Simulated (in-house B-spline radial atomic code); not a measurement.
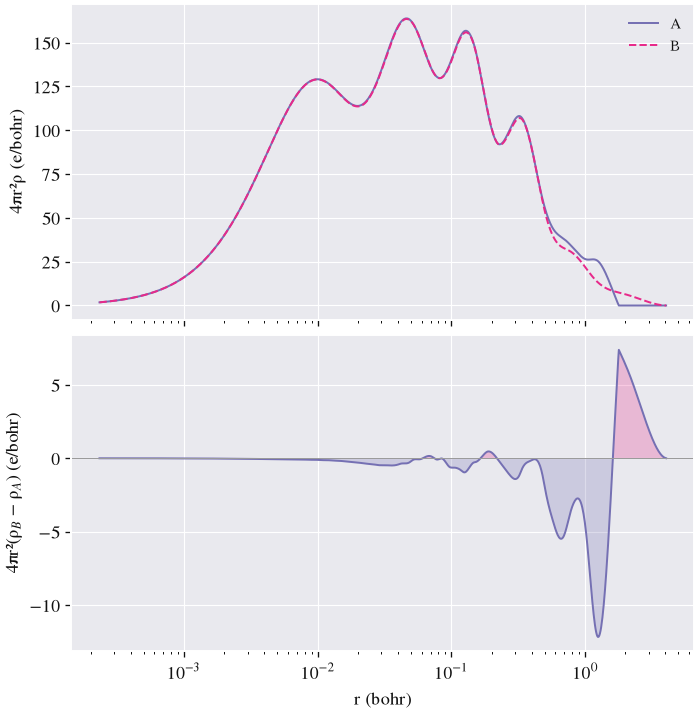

The neutral radon atom in [Kr] 4d9 4f14 5s2 5p6 5d10 5f1 6s2 6p6 (open shells shared over both j by 2j + 1) was computed in two surroundings: the hard spherical wall at 1.81 bohr; the hard spherical wall at 4.09 bohr. All numbers are computed, not measured: Dirac-Hartree-Fock, average of configuration, Fermi nucleus, hard spherical wall, basis-set limit (an in-house B-spline radial code).

The plot shows both radial densities and the radial density of run B less that of run A; on the logarithmic r axis, areas aren't charges.

Q: Assign A and B and describe the change of the density.

Answer: A is the hard spherical wall at 1.81 bohr; B is the hard spherical wall at 4.09 bohr. B holds 7.1 electrons more than A where the difference is positive (most at r = 1.8 bohr) and 7.1 electrons fewer where it is negative (most at r = 1.3 bohr), with no net change. The tighter surroundings push the outer density inwards. The energy of B less that of A is −1069 eV.

Time and hardware: of two timed runs behind this, the shorter needed 1.1 s of wall time and the longer 1.2 s, on one thread (processor not recorded).
